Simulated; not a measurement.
BF₂H···NH₃

| atom | x (Å) | y (Å) | z (Å) |
| --- | --- | --- | --- |
| B | 0.0219 | 0.3094 | -0.0206 |
| H | -0.2251 | 0.8204 | 1.0342 |
| F | 1.2785 | 0.1679 | -0.4393 |
| F | -0.9506 | -0.0409 | -0.8608 |
| N | 0.0530 | -2.3678 | 1.1449 |
| H | -0.6504 | -2.2707 | 0.4119 |
| H | 0.9511 | -2.1079 | 0.7358 |
| H | -0.1625 | -1.6739 | 1.8613 |

All numbers below come from an electronic-structure code, RKS B3LYP/cc-pVDZ.

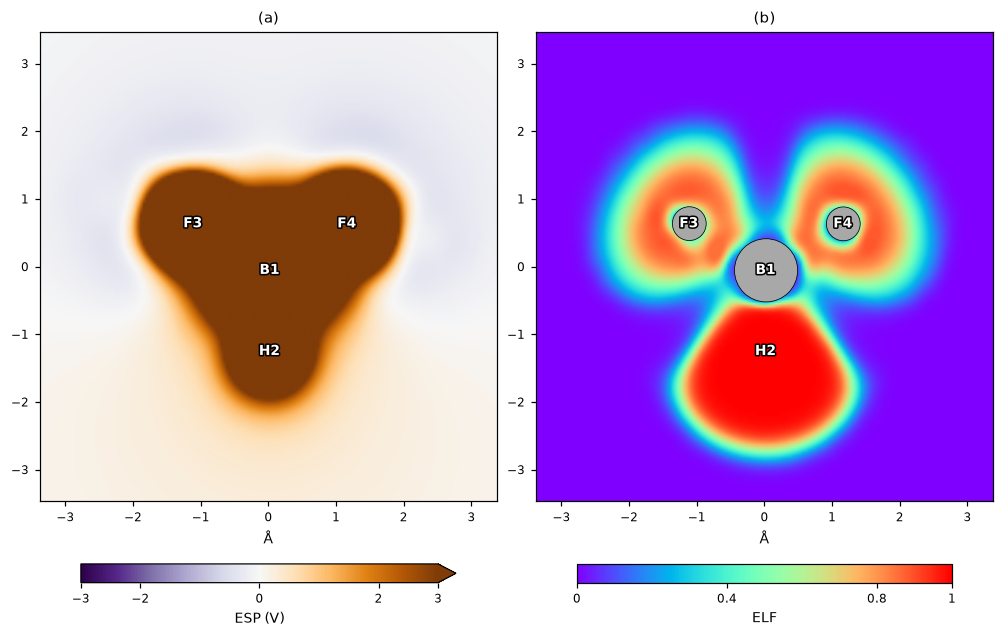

Figure 1. (a) molecular electrostatic potential; (b) ELF on the plane of atoms H2, B1 and F4. Grey discs cover the atomic cores in the ELF map.

> What does the map show?

- The section cuts through B, H and F sites.
- B–F (1.33 Å): the ELF peaks at about 0.85 between the atoms (a shared but strongly polarised pair).
- B–H (1.20 Å): the ELF climbs to about 1 towards the hydrogen, as it does in any bond to H; an ordinary covalent bond to hydrogen.
- The ELF also peaks beside F3 and F4, away from the bonds: lone-pair regions.
- Outside the dense part of the complex the potential is most negative (−0.5 V) near F3 and F4.

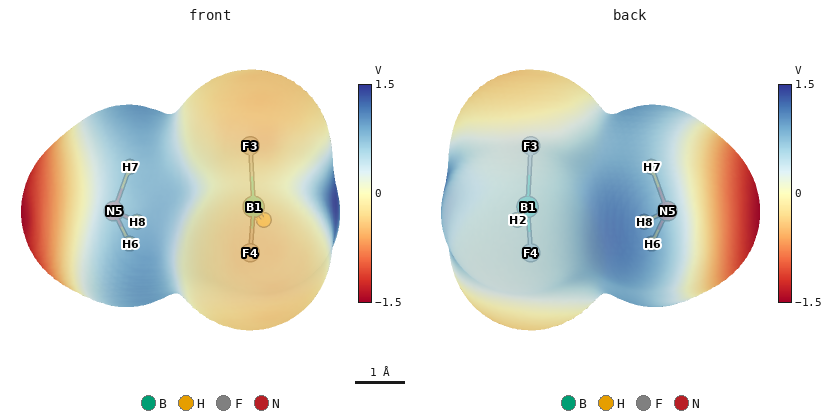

Figure 2. The molecular electrostatic potential painted on the density surface at 0.001 e/bohr³, seen from the front and from behind; red is negative and blue positive.

> Describe the electrostatic potential map.

The most negative region (about −1.5 V, or −35 kcal/mol for a unit charge) lies over N5, the most positive (about +1.4 V, or +32 kcal/mol for a unit charge) over B1. N5 is a likely acceptor of a hydrogen bond.

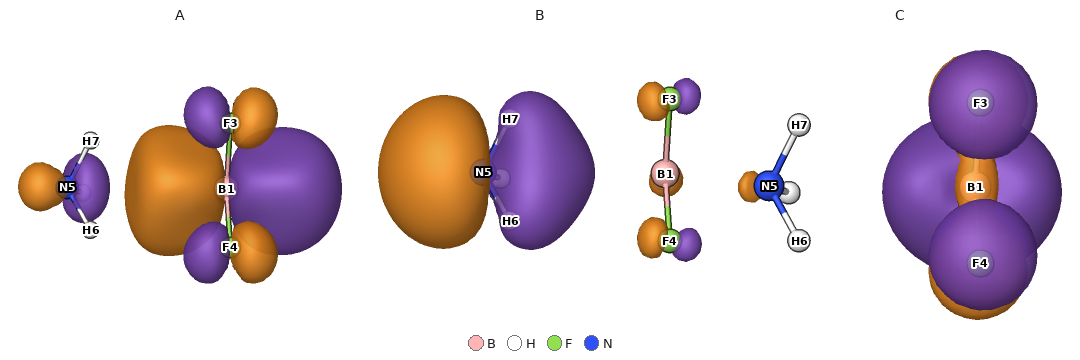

Figure 3. Three frontier orbitals at ±0.1 Å⁻³ᐟ² (orange and purple are the two phases), in no order.

> Which picture is the HOMO−1, the HOMO and the LUMO?

C is the HOMO−1 (−10.50 eV). It lies mainly on H2 (about 30 %), B1 (about 25 %), F3 (about 20 %) and F4 (about 20 %). B is the HOMO (−7.42 eV). By Hirshfeld shares it lies mainly on N5 (about 80 %); largely a lone pair of N5. A is the LUMO (−0.31 eV). Its weight (Hirshfeld) is mainly on B1 (about 55 %), F3 (about 10 %), F4 (about 10 %), H2 (about 10 %) and N5 (about 5 %).

> What is the HOMO–LUMO gap?

7.11 eV between the orbital energies.

Timing: the B3LYP/cc-pVDZ relaxation behind this (8 atoms in its input) took 10 s on 2 threads of Arm Neoverse V2, with a peak memory of 0.14 GiB. Launch command: `dft run input.yaml --threads 2 --pin off --max-ram 3072MiB --backend cpu --events-out ev --progress --plain --runs-dir out`. The host was shared with other jobs. The program was a development build.
